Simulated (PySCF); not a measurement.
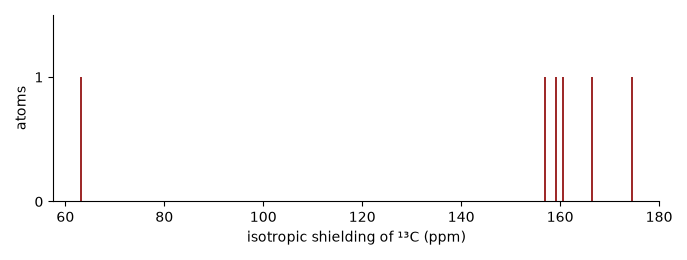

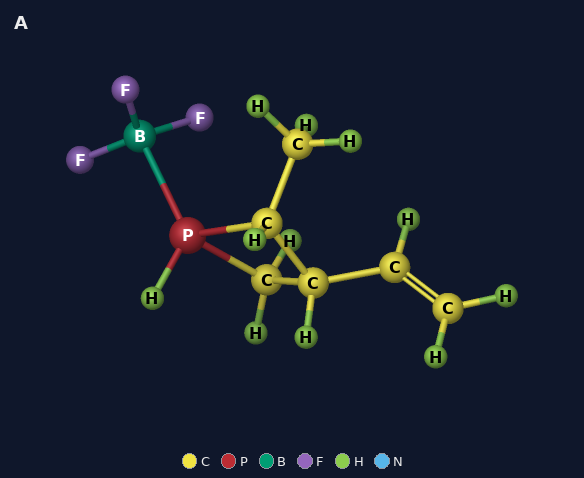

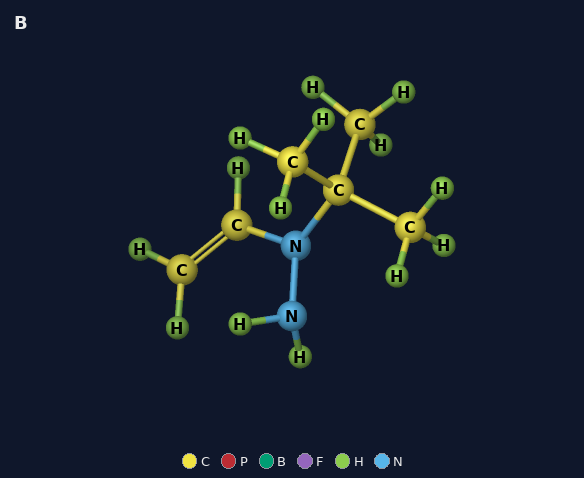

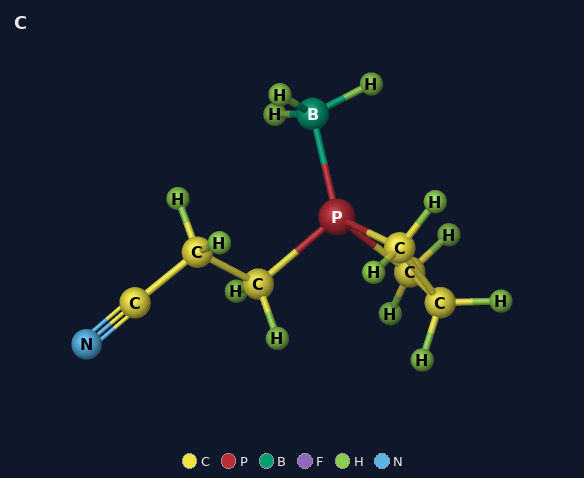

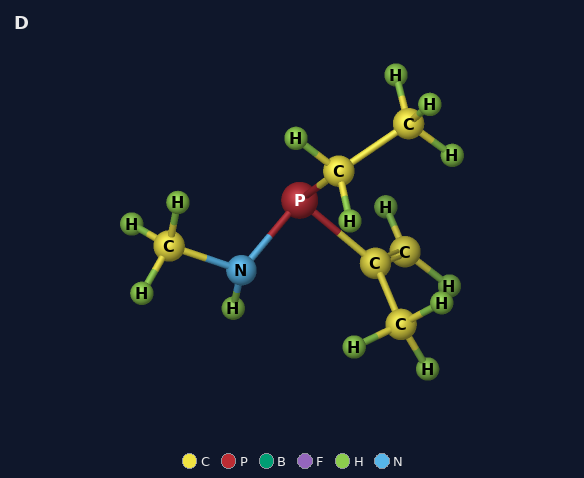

The sticks are computed shieldings of one of the molecules, for one fixed geometry (GFN2-xTB) with near-equal lines merged to their mean. Low shielding means a high chemical shift. Method: GIAO PBE0/pcSseg-1 NMR shielding, non-relativistic, gas phase (PySCF 2.14.0).

> Match the spectrum to a structure.

C, `[BH3-][P+]1(CCC#N)CCC1`. Its 6 C atoms give lines at 63.1, 156.9, 159.1, 160.6, 166.5, 174.5 ppm.

The geometry is semi-empirical. Around B, P such bond lengths and angles can be off by a tenth of an ångström or more and by several degrees, and values that hang on the shape move with them.

Run times: 4 timed runs behind this (PBE0/pcSseg-1 NMR shielding; inputs of 22 atoms) needed 1.9 to 3 min of wall time each, on one thread (processor not recorded).
